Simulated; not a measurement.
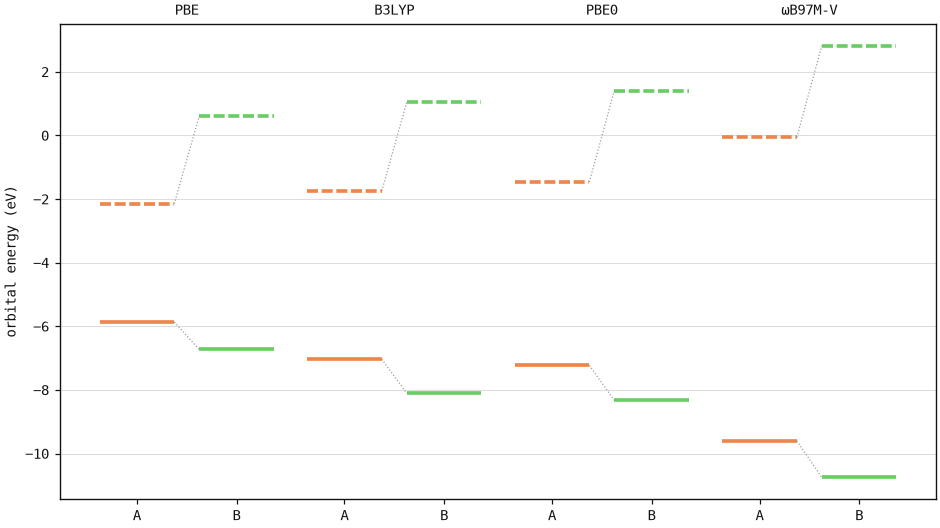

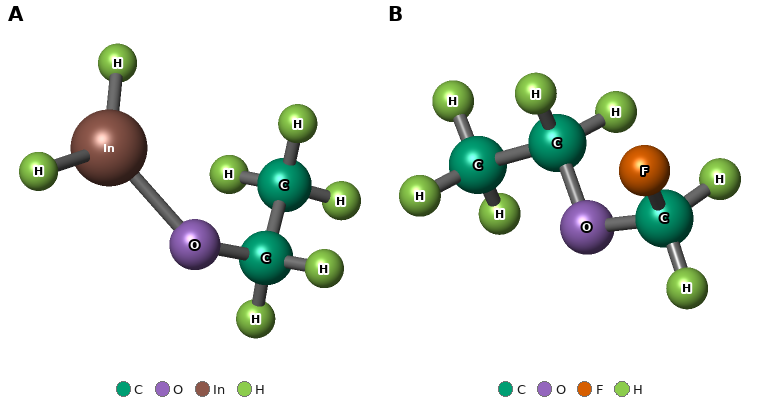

One change: A, C₂H₇InO (SMILES CC[O][InH2]), becomes B, C₃H₇FO (SMILES CCOCF). InH₂ on O is replaced by CH₂F (bound through C). HOMO (solid) and LUMO (dashed) computed in def2-TZVPP at PBE0-D4/def2-TZVP geometries, both minima by their frequencies, gas phase. Empty levels above zero depend strongly on the basis.

Question: What does the change do to HOMO and LUMO?

Answer: PBE: the HOMO falls by 0.86 eV, the LUMO rises by 2.76 eV, and the separation goes from 3.71 to 7.33 eV. B3LYP: the HOMO falls by 1.07 eV, the LUMO rises by 2.79 eV, and the separation goes from 5.29 to 9.15 eV. PBE0: the HOMO falls by 1.10 eV, the LUMO rises by 2.87 eV, and the separation goes from 5.76 to 9.73 eV. ωB97M-V: the HOMO falls by 1.15 eV, the LUMO rises by 2.88 eV, and the separation goes from 9.55 to 13.57 eV.

Question: Do the functionals agree on the effect?

Answer: They agree on the direction for both levels; the HOMO shift lies between −1.15 and −0.86 eV and the LUMO shift between 2.76 and 2.88 eV, while the separations themselves differ by up to 6.2 eV between functionals.

Known limits of this run: core potentials past krypton; spin-orbit coupling is left out, and with In it can shift these values; one conformer of each flexible molecule.
